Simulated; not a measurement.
# Simulated STM of Au(110)-(3x1)-Ag surface alloy

Aim: Tersoff-Hamann images and vacuum spectra of Au(110)-(3x1)-Ag surface alloy.

Calculated with an electronic-structure code; plane-wave DFT, LDA, built-in PAW, in the first sound run; inputs show where later runs differ.

## (1) The structure

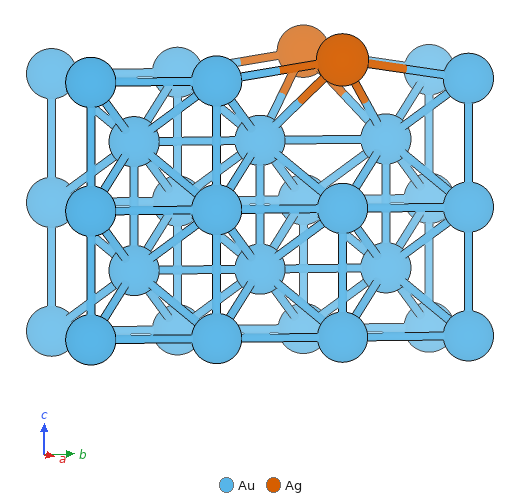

Start, viewed from the side, with the c axis up; gold blue, silver orange. Some periodic images of atoms are drawn too.

The cell holds 15 atoms: 14 Au and 1 Ag. Its edges and angles: a = 4.080 Å, b = 8.655 Å, c = 23.214 Å, α = 90.0°, β = 90.0°, γ = 90.0°. Vacuum lies along c.

## (2) Relaxation

The structure is relaxed first, because levels and dipoles at a surface follow the positions of the outer atoms.

Input file input.yaml:

```yaml
crystal:
  lattice:
    - [4.08, 0.0, 0.0]
    - [0.0, 8.6549870017, 0.0]
    - [0.0, 0.0, 23.2139913345]
  atoms:
    - { symbol: Au, position: [0.0, 0.0, 0.3661584894] }
    - { symbol: Au, position: [0.0, 0.33333333, 0.3661584894] }
    - { symbol: Au, position: [0.0, 0.66666667, 0.3661584894] }
    - { symbol: Au, position: [0.5, 0.16666667, 0.4282976456] }
    - { symbol: Au, position: [0.5, 0.5, 0.4282976456] }
    - { symbol: Au, position: [0.5, 0.83333333, 0.4282976456] }
    - { symbol: Au, position: [0.0, 0.0, 0.4904368018] }
    - { symbol: Au, position: [0.0, 0.33333333, 0.4904368018] }
    - { symbol: Au, position: [0.0, 0.66666667, 0.4904368018] }
    - { symbol: Au, position: [0.5, 0.16666667, 0.552575958] }
    - { symbol: Au, position: [0.5, 0.5, 0.552575958] }
    - { symbol: Au, position: [0.5, 0.83333333, 0.552575958] }
    - { symbol: Au, position: [0.0, 0.0, 0.6147151142] }
    - { symbol: Au, position: [0.0, 0.33333333, 0.6147151142] }
    - { symbol: Ag, position: [0.0, 0.66666667, 0.6338415106] }
kpoints:
  mp_grid: { grid: [7, 4, 1] }
hamiltonian:
  xc: lda
scf:
  occupations: { method: fermi_dirac, width: 0.1 }
  convergence: { dr2_threshold: 1.0e-08 }
efield:
  axis: 3
  dipole_correction: true
  ramp_position: 0.97
  ramp_width: 0.06
relax:
  f_tol: 0.015
  max_steps: 90
  constraints: [{ sites: [0, 1, 2, 3, 4, 5] }]
output:
  write_potential: true
  write_density: true
  volumetric_format: npy
```

Started as:

```bash
> dft run input.yaml --threads 4 --pin off --max-ram 12288MiB --backend cpu --events-out ev --progress --plain --runs-dir out
```

Numbers of over 12 decimals in the logs are rounded to 6 here.

What it wrote:

```text
Engine: dft, aarch64-unknown-linux-gnu
Pseudopotentials: kind: paw
Pseudopotential: Au, paw, valence charge 19, recommended cutoff 420 eV (normal), Au.paw
Pseudopotential: Ag, paw, valence charge 19, recommended cutoff 420 eV (normal), Ag.paw
Functional definition: SPW92
  exchange = slater_x
  correlation = pw_c
Crystal: 15 atoms, lattice volume = 819.741 Å³
Basis set: ecut = 420 eV, 15949 PW (Γ)
Bands: 171, of which v1, the nominal top of the filled ones, is band 143 counted from 1 (142 counted from 0)
Symmetry: 4 space group operations
Space group: Pmm2 (ITA 25), of the structure as read, at distance tolerance 9.4e-5 Å
k-points: 12 of 28
Non-local potential: Au, projectors of the file, l = 0: 3, l = 1: 2, l = 2: 2, l = 3: 1
Non-local potential: Ag, projectors of the file, l = 0: 3, l = 1: 2, l = 2: 2, l = 3: 1
PAW form: soft (Blöchl's): semilocal exchange-correlation on the pseudo side does not see the compensation charge
PAW frozen core: Au, regenerated for the run's functional, and the local potential with it (the file was generated under x = pbe(κ = 0.804, μ = 0.219515), c = pbe(β = 0.066725))
PAW frozen core: Ag, regenerated for the run's functional, and the local potential with it (the file was generated under x = pbe(κ = 0.804, μ = 0.219515), c = pbe(β = 0.066725))
PAW one-centre angular grid: Au, 590 points (default); XC on 64 Gauss nodes
PAW one-centre angular grid: Ag, 590 points (default); XC on 64 Gauss nodes
Initial density: superposition of atomic densities (neutral atoms: chi_scale 0, normalization atom), corrected by the library's trained network
Initial wavefunctions: pseudopotential atomic-orbital guess
Functional: x = slater, c = lda
SCF iter   1: F=—  HF=-187560.495528 eV  |F-HF|=—  |Δ(HF+E_count)|=         —  Δρ=5.23e-3  dr2=4.33e-1  ethr=1.77e-3  p=0.056 e·Å  D=1.24e-2 V/Å  ΔV_dip=-0.29 eV  dr2_dipole=1.58e-2  V_vac-E_F(+/−)=4.71/5.00 eV  ⟨swp⟩=7.4  Hψ=8547  notcnv=0  defer=88
efield: sawtooth ramp at fractional position 0.9700 (set: `efield.ramp_position`, or a place that a band, a saddle search or an elastic batch's reference lends), width 0.0600; the density the first Hamiltonian is built on has a dipole p = 0.056 e·Å; the dipole correction subtracts the counter field D = 1.24e-2 V/Å, which shifts the + side's vacuum level by -0.29 eV against the − side's; the planar-averaged density in the ramp window peaks in size at 8.0e-6 e/Å³
preconditioner: auto → LDOS  [metal: Δε(μ)=0.037 eV  Ē_g=8.305 eV  σ=0.100 eV  W_gap=0.09  n_scr=184 (ndim 8)  ℏωp=16.7 eV  f_vac=0.618  D(μ)=4.00/eV (n_scr^D=16)  β→1.0]
SCF iter   2: F=—  HF=-187560.529049 eV  |F-HF|=—  |Δ(HF+E_count)|=   3.35e-2  Δρ=5.38e-3  dr2=3.14e-1  ethr=1.52e-4  p=0.079 e·Å  D=1.74e-2 V/Å  ΔV_dip=-0.40 eV  dr2_dipole=3.40e-3  V_vac-E_F(+/−)=5.11/5.51 eV  ⟨swp⟩=2.0  Hψ=4062  notcnv=0  defer=186
SCF iter   3: F=—  HF=-187560.453852 eV  |F-HF|=—  |Δ(HF+E_count)|=   7.52e-2  Δρ=7.07e-4  dr2=3.38e-3  ethr=1.10e-4  p=0.072 e·Å  D=1.59e-2 V/Å  ΔV_dip=-0.37 eV  dr2_dipole=7.64e-6  V_vac-E_F(+/−)=4.98/5.35 eV  ⟨swp⟩=2.0  Hψ=3564  notcnv=0  defer=186
SCF iter   4: F=—  HF=-187560.452612 eV  |F-HF|=—  |Δ(HF+E_count)|=   1.24e-3  Δρ=2.42e-4  dr2=4.10e-4  ethr=1.19e-6  p=0.071 e·Å  D=1.56e-2 V/Å  ΔV_dip=-0.36 eV  dr2_dipole=3.57e-6  V_vac-E_F(+/−)=4.99/5.36 eV  ⟨swp⟩=3.0  Hψ=4110  notcnv=0  defer=186
SCF iter   5: F=—  HF=-187560.452564 eV  |F-HF|=—  |Δ(HF+E_count)|=   4.79e-5  Δρ=5.61e-5  dr2=2.25e-5  ethr=1.44e-7  p=0.072 e·Å  D=1.58e-2 V/Å  ΔV_dip=-0.37 eV  dr2_dipole=1.50e-9  V_vac-E_F(+/−)=5.00/5.36 eV  ⟨swp⟩=2.0  Hψ=3423  notcnv=0  defer=186
SCF iter   6: F=—  HF=-187560.452767 eV  |F-HF|=—  |Δ(HF+E_count)|=   2.03e-4  Δρ=1.78e-5  dr2=1.72e-6  ethr=7.91e-9  p=0.071 e·Å  D=1.58e-2 V/Å  ΔV_dip=-0.37 eV  dr2_dipole=2.74e-9  V_vac-E_F(+/−)=5.00/5.36 eV  ⟨swp⟩=3.0  Hψ=3709  notcnv=0  defer=184
SCF iter   7: F=—  HF=-187560.452770 eV  |F-HF|=—  |Δ(HF+E_count)|=   2.78e-6  Δρ=5.89e-6  dr2=2.73e-7  ethr=6.04e-10  p=0.071 e·Å  D=1.58e-2 V/Å  ΔV_dip=-0.37 eV  dr2_dipole=4.20e-9  V_vac-E_F(+/−)=5.00/5.36 eV  ⟨swp⟩=2.4  Hψ=3493  notcnv=0  defer=184
SCF iter   8: F=—  HF=-187560.452770 eV  |F-HF|=—  |Δ(HF+E_count)|=   3.35e-7  Δρ=1.61e-6  dr2=4.73e-8  ethr=9.59e-11  p=0.071 e·Å  D=1.58e-2 V/Å  ΔV_dip=-0.37 eV  dr2_dipole=1.36e-9  V_vac-E_F(+/−)=5.00/5.36 eV  ⟨swp⟩=2.6  Hψ=3667  notcnv=0  defer=184
SCF iter   9: F=-187560.452770 eV  HF=-187560.452770 eV  |F-HF|=6.90e-9  |Δ(HF+E_count)|=   5.68e-9  Δρ=4.94e-7  dr2=1.60e-9  ethr=3.51e-12  p=0.071 e·Å  D=1.58e-2 V/Å  ΔV_dip=-0.37 eV  dr2_dipole=1.37e-11  V_vac-E_F(+/−)=5.00/5.36 eV  ⟨swp⟩=10.0  Hψ=13946  notcnv=0
SCF 1 converged in 9 iterations: F = -187560.452770 eV  dr2 = 1.60e-9
  greatest PAW one-centre occupation: 1.003 electrons in one spin orbital (limit 2), on the Au atom at site 11 (counted from 0), in its partial waves of l = 0
relax step   1: F+E_penalty+E_count = -187560.45276987 eV  Δ(F+E_penalty+E_count) = +0.000e0 eV  max|allowed force component| = 1.430e0 eV/Å  Δτ_max = 0.0000 Å  (9 SCF iters, accepted)
Initial density: handed on by an earlier stage of this run
Initial wavefunctions: those handed on with the density
iter 1 solved again at ethr=5.05e-5 eV; its pass at ethr=3.10e-3 eV (dr2=1.44e-1 eV) is discarded
SCF iter   1: F=—  HF=-187560.953024 eV  |F-HF|=—  |Δ(HF+E_count)|=         —  Δρ=3.33e-3  dr2=1.09e-1  ethr=5.05e-5  p=0.071 e·Å  D=1.58e-2 V/Å  ΔV_dip=-0.37 eV  dr2_dipole=8.18e-3  V_vac-E_F(+/−)=4.97/5.34 eV  ⟨swp⟩=2.0  Hψ=7938  notcnv=0  defer=188
efield: sawtooth ramp at fractional position 0.9700 (set: `efield.ramp_position`, or a place that a band, a saddle search or an elastic batch's reference lends), width 0.0600; the density the first Hamiltonian is built on has a dipole p = 0.071 e·Å; the dipole correction subtracts the counter field D = 1.58e-2 V/Å, which shifts the + side's vacuum level by -0.37 eV against the − side's; the planar-averaged density in the ramp window peaks in size at 9.3e-6 e/Å³
preconditioner: auto → LDOS  [metal: Δε(μ)=0.028 eV  Ē_g=8.487 eV  σ=0.100 eV  W_gap=0.07  n_scr=184 (ndim 8)  ℏωp=16.7 eV  f_vac=0.623  D(μ)=4.28/eV (n_scr^D=16)  β→1.0]
SCF iter   2: F=—  HF=-187560.963213 eV  |F-HF|=—  |Δ(HF+E_count)|=   1.02e-2  Δρ=3.16e-3  dr2=1.22e-1  ethr=3.83e-5  p=0.050 e·Å  D=1.10e-2 V/Å  ΔV_dip=-0.25 eV  dr2_dipole=6.64e-4  V_vac-E_F(+/−)=5.12/5.37 eV  ⟨swp⟩=2.9  Hψ=3616  notcnv=0  defer=188
[...]
SCF 3 converged in 9 iterations: F = -187561.143166 eV  dr2 = 7.62e-10
relax step   3: F+E_penalty+E_count = -187561.14316647 eV  Δ(F+E_penalty+E_count) = -2.127e-1 eV  max|allowed force component| = 5.055e-1 eV/Å  Δτ_max = 0.1950 Å  (9 SCF iters, accepted)
[...]
relax step   4: F+E_penalty+E_count = -187561.21638905 eV  Δ(F+E_penalty+E_count) = -7.322e-2 eV  max|allowed force component| = 1.780e-1 eV/Å  Δτ_max = 0.1934 Å  (9 SCF iters, accepted)
SCF iter   1: F=—  HF=-187561.219813 eV  |F-HF|=—  |Δ(HF+E_count)|=         —  Δρ=5.34e-4  dr2=2.94e-3  ethr=5.49e-6  p=0.049 e·Å  D=1.09e-2 V/Å  ΔV_dip=-0.25 eV  dr2_dipole=4.74e-4  V_vac-E_F(+/−)=5.11/5.36 eV  ⟨swp⟩=3.2  Hψ=5428  notcnv=0  defer=192
efield: sawtooth ramp at fractional position 0.9700 (set: `efield.ramp_position`, or a place that a band, a saddle search or an elastic batch's reference lends), width 0.0600; the density the first Hamiltonian is built on has a dipole p = 0.049 e·Å; the dipole correction subtracts the counter field D = 1.09e-2 V/Å, which shifts the + side's vacuum level by -0.25 eV against the − side's; the planar-averaged density in the ramp window peaks in size at 3.8e-6 e/Å³
preconditioner: auto → LDOS  [metal: Δε(μ)=0.043 eV  Ē_g=8.664 eV  σ=0.100 eV  W_gap=0.11  n_scr=184 (ndim 8)  ℏωp=16.7 eV  f_vac=0.631  D(μ)=4.62/eV (n_scr^D=16)  β→1.0]
SCF iter   2: F=—  HF=-187561.219681 eV  |F-HF|=—  |Δ(HF+E_count)|=   1.32e-4  Δρ=3.21e-4  dr2=2.07e-3  ethr=1.03e-6  p=0.046 e·Å  D=1.01e-2 V/Å  ΔV_dip=-0.23 eV  dr2_dipole=1.87e-4  V_vac-E_F(+/−)=5.12/5.35 eV  ⟨swp⟩=2.2  Hψ=3865  notcnv=0  defer=192
SCF iter   3: F=—  HF=-187561.219219 eV  |F-HF|=—  |Δ(HF+E_count)|=   4.62e-4  Δρ=8.14e-5  dr2=8.59e-5  ethr=7.25e-7  p=0.047 e·Å  D=1.04e-2 V/Å  ΔV_dip=-0.24 eV  dr2_dipole=6.17e-8  V_vac-E_F(+/−)=5.11/5.35 eV  ⟨swp⟩=2.5  Hψ=3267  notcnv=0  defer=192
SCF iter   4: F=—  HF=-187561.219191 eV  |F-HF|=—  |Δ(HF+E_count)|=   2.81e-5  Δρ=1.87e-5  dr2=3.46e-6  ethr=3.01e-8  p=0.047 e·Å  D=1.04e-2 V/Å  ΔV_dip=-0.24 eV  dr2_dipole=2.38e-7  V_vac-E_F(+/−)=5.11/5.35 eV  ⟨swp⟩=3.0  Hψ=3718  notcnv=0  defer=192
SCF iter   5: F=—  HF=-187561.219349 eV  |F-HF|=—  |Δ(HF+E_count)|=   1.58e-4  Δρ=4.84e-6  dr2=1.79e-7  ethr=1.21e-9  p=0.047 e·Å  D=1.04e-2 V/Å  ΔV_dip=-0.24 eV  dr2_dipole=1.97e-9  V_vac-E_F(+/−)=5.11/5.35 eV  ⟨swp⟩=2.3  Hψ=3113  notcnv=0  defer=192
SCF iter   6: F=—  HF=-187561.219349 eV  |F-HF|=—  |Δ(HF+E_count)|=   1.13e-8  Δρ=1.38e-6  dr2=1.64e-8  ethr=6.28e-11  p=0.047 e·Å  D=1.04e-2 V/Å  ΔV_dip=-0.24 eV  dr2_dipole=9.92e-11  V_vac-E_F(+/−)=5.11/5.35 eV  ⟨swp⟩=3.2  Hψ=4065  notcnv=0  defer=192
SCF iter   7: F=-187561.219349 eV  HF=-187561.219349 eV  |F-HF|=1.98e-9  |Δ(HF+E_count)|=   2.07e-8  Δρ=3.10e-7  dr2=5.68e-10  ethr=3.51e-12  p=0.047 e·Å  D=1.04e-2 V/Å  ΔV_dip=-0.24 eV  dr2_dipole=5.44e-13  V_vac-E_F(+/−)=5.11/5.35 eV  ⟨swp⟩=9.9  Hψ=13735  notcnv=0
SCF 5 converged in 7 iterations: F = -187561.219349 eV  dr2 = 5.68e-10
relax step   5: F+E_penalty+E_count = -187561.21934926 eV  Δ(F+E_penalty+E_count) = -2.960e-3 eV  max|allowed force component| = 1.312e-2 eV/Å  Δτ_max = 0.0277 Å  (7 SCF iters, accepted)
NSCF: frozen V_eff on 12 k-points
the search or the solves at the SCF's close seem to have found levels that the self-consistency loop had missed (the run counts 2). By its estimate they hold under 1e-12 electrons; where the run keeps them, the occupations were computed again with them
WARN: The output density's exchange-correlation potential varies sharply where the density is thin. Do not read a vacuum level from v_tot or v_xc, or from such a field of the output density. On a cell that repeats whose density bears no net charge and no dipole along the vacuum's axis use v_es (v_loc + v_h of the components); under efield.dipole_correction with no amplitude use v_es + v_field, which holds any externa [...]
SCF converged after 7 iterations
Free energy (F): -187561.219349 eV
Harris-Foulkes:  -187561.219349 eV  (|F-HF|=1.98e-9)
Internal energy: -187561.068105 eV  (E = F + TS)
E sigma→0 (E₀):  -187561.143727 eV
Entropy (-TS):   -0.151244 eV (-10.083 meV/atom)
Fermi energy:    2.609258 eV
Dipole field:    D = 0.010381 V/Å  (p = 0.047028 e·Å, saw-weighted, corrected)
Work function:   Φ+ = 5.1136 eV   Φ− = 5.3546 eV
Levels:          The Fermi level and band energies are counted from a zero that moves with the ramp; work functions are not
--- Per-component energies (eV) ---
  E_band       = -8120.219213
  E_kinetic    = 8994.073373
  E_local      = -420409.348564  (includes V_loc(G=0)·N_el)
  E_nonlocal   = 1229.646452
  E_hartree    = 205847.595093
  E_xc         = -3346.508164
  E_vxc        = -4070.195599  (∫ρ·V_xc dr)
  E_paw        = -135702.725254  (= ΣΔE_a)
  E_vpaw       = -5560.406333  (= ΣTr[D̂ρ^β])
  E_aug_tail   = 0.018718  (compensation charges beyond the density's cutoff)
  E_efield     = 0.000244  (sawtooth field / dipole correction)
  E_vefield    = 0.798930  (∫n·V_field dr)
  E_ewald      = 155818.137142
  E_core_change = 8.042855  (= ΣΔE_core)
  E_smearing   = -0.151244  (= −TS)
  E_closure    = 0.000000  (closes the sum)
  Σ components = -187561.219349   (vs F -187561.219349, Δ=0.00e0)
--- Forces (eV/Å), atoms counted from 1 ---
  atom   1  Au     0.00000000    -0.01855410     0.54874286
  atom   2  Au     0.00000000     0.01855410     0.54874286
  atom   3  Au     0.00000000     0.00000000     0.67720210
  atom   4  Au     0.00000000    -0.00000000    -0.60584618
  atom   5  Au     0.00000000     0.08327621    -0.58011117
  atom   6  Au     0.00000000    -0.08327621    -0.58011117
  atom   7  Au     0.00000000     0.01216788    -0.00163783
  atom   8  Au     0.00000000    -0.01216788    -0.00163783
  atom   9  Au     0.00000000     0.00000000     0.00942071
  atom  10  Au     0.00000000    -0.00000000    -0.00157427
  atom  11  Au     0.00000000     0.01312032    -0.00580665
  atom  12  Au     0.00000000    -0.01312032    -0.00580665
  atom  13  Au     0.00000000     0.00756859     0.00509334
  atom  14  Au     0.00000000    -0.00756859     0.00509334
  atom  15  Ag     0.00000000    -0.00000000    -0.01199914
  max |Σ_I F_I| component: 2.36e-4 eV/Å
--- Band table (eV; the first three rows and the last of 12) ---
  k-point 0: bands = [... 139 lower, 1.0261, 1.1179, 1.4007, 2.5663, 2.6256, 3.3532, 4.9942, 5.3700, ... 24 higher]
  k-point 1: bands = [... 139 lower, 1.3547, 1.4744, 1.6106, 2.0356, 3.4763, 3.5378, 4.1275, 4.6112, ... 24 higher]
  k-point 2: bands = [... 139 lower, 1.6559, 1.6815, 2.5835, 2.6310, 3.2030, 3.4544, 3.9230, 3.9864, ... 24 higher]
  k-point 11: bands = [... 139 lower, 1.4816, 1.5434, 2.7041, 2.8241, 2.8931, 3.0906, 3.3495, 3.4729, ... 24 higher]
--- Relaxed structure (5 steps of the walk, 5 accepted, 0 SCFs on fresh bases) ---
  F+E_penalty+E_count = -187561.21934926 eV   max|allowed force component| = 1.312e-2 eV/Å
  atoms:
    - { symbol: Au, position: [0.0, 1.666666671340522e-9, 0.3661584894] }
    - { symbol: Au, position: [0.0, 0.333333, 0.3661584894] }
    - { symbol: Au, position: [0.0, 0.666667, 0.3661584894] }
    - { symbol: Au, position: [0.5, 0.166667, 0.4282976456] }
    - { symbol: Au, position: [0.5, 0.500000, 0.4282976456] }
    - { symbol: Au, position: [0.5, 0.833333, 0.4282976456] }
    - { symbol: Au, position: [0, -0.000798712, 0.486767] }
    - { symbol: Au, position: [0, 0.334132, 0.486767] }
    - { symbol: Au, position: [0.0, 0.666667, 0.489101] }
    - { symbol: Au, position: [0.5, 0.166667, 0.553138] }
    - { symbol: Au, position: [0.5, 0.501622, 0.554135] }
    - { symbol: Au, position: [0.5, 0.831712, 0.554135] }
    - { symbol: Au, position: [0, 0.000254834, 0.604923] }
    - { symbol: Au, position: [0, 0.333078, 0.604923] }
    - { symbol: Ag, position: [0.0, 0.666667, 0.608362] }
```

Wall time 4.9 min (4 threads of Arm Neoverse V1, shared host); peak memory 3.1 GiB.

Step by step:

| step | energy less that of the first step (eV) | largest force component (eV/Å) |
| --- | --- | --- |
| 1 | 0.0000 | 1.4296 |
| 2 | -0.4777 | 1.1281 |
| 3 | -0.6904 | 0.5055 |
| 4 | -0.7636 | 0.1780 |
| 5 | -0.7666 | 0.0131 |

The run keeps the 4 symmetry operations that it works with, so distortions that break them were not tested.

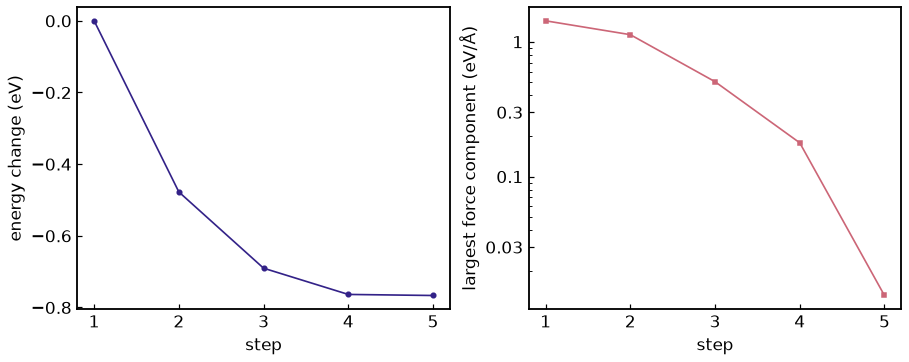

Energy and largest force along the relaxation.

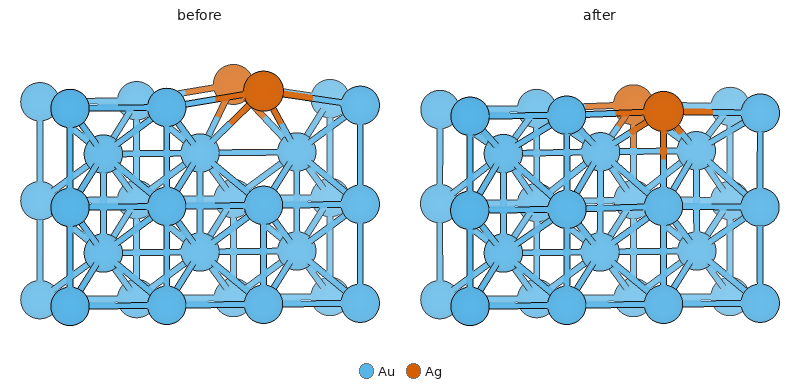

Before and after, at one scale.

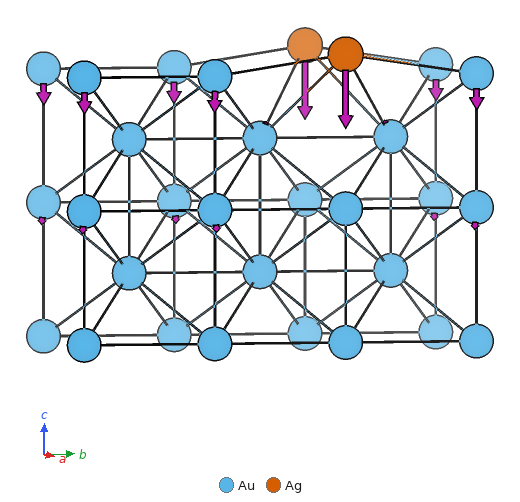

Displacements in the relaxation, exaggerated; the longest in the cell stands for 0.59 Å. Some periodic images of atoms are drawn too.

The atoms that moved most (Å):

| atom | dx | dy | dz | length |
| --- | --- | --- | --- | --- |
| Ag15 | 0.000 | 0.000 | -0.591 | 0.591 |
| Au13 | 0.000 | 0.002 | -0.227 | 0.227 |
| Au14 | 0.000 | -0.002 | -0.227 | 0.227 |
| Au8 | 0.000 | 0.007 | -0.085 | 0.085 |
| Au7 | 0.000 | -0.007 | -0.085 | 0.085 |
| Au11 | 0.000 | 0.014 | 0.036 | 0.039 |
| Au12 | 0.000 | -0.014 | 0.036 | 0.039 |
| Au9 | 0.000 | 0.000 | -0.031 | 0.031 |

Numbers from this step:

```yaml
energy_at_zero_smearing: -187561.1437 eV
work_function_upper_face: 5.114 eV
work_function_lower_face: 5.355 eV
dipole_along_the_normal: 0.04703 e·Å
step_between_the_vacuum_levels: -0.2410 eV
```

The relaxation took 5 steps and lowered the energy by 0.77 eV; the largest force on the free atoms ends at 0.013 eV/Å.

The work function of the upper face is 5.11 eV.

[end of part 1 of 3]

[Logs are printed without paths, hosts, clocks, repeated set-up lines and the standing remarks that a program may print on its own settings, such as how far it seeks lower states.]

[Hosts, paths, dates, database ids (printed as entryN), source tags and the programs' standing remarks are cut or masked in the printed files.]
